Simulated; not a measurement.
# How the atoms of TiTe₂ vibrate

TiTe₂ in the cubic space group Fm3̄m. The arrows show how the atoms move in one of the vibrations at the zone centre; half a period later all arrows turn round. Modes computed with LDA by linear response.

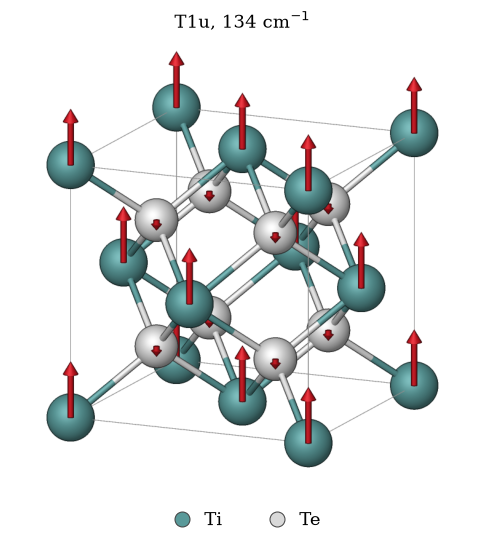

The T1u mode at 134 cm⁻¹ is threefold, so the motion can also point elsewhere; in it Ti has 84 % of the kinetic energy.

This is a hypothetical crystal: its structure was drawn up for calculations, not measured.

The run (DFPT phonons, LDA, TiTe2, 3 atoms, k-mesh 8×8×8, cutoff 1142.9 eV) took 45 s on 4 threads of Arm Neoverse V2, shared host.
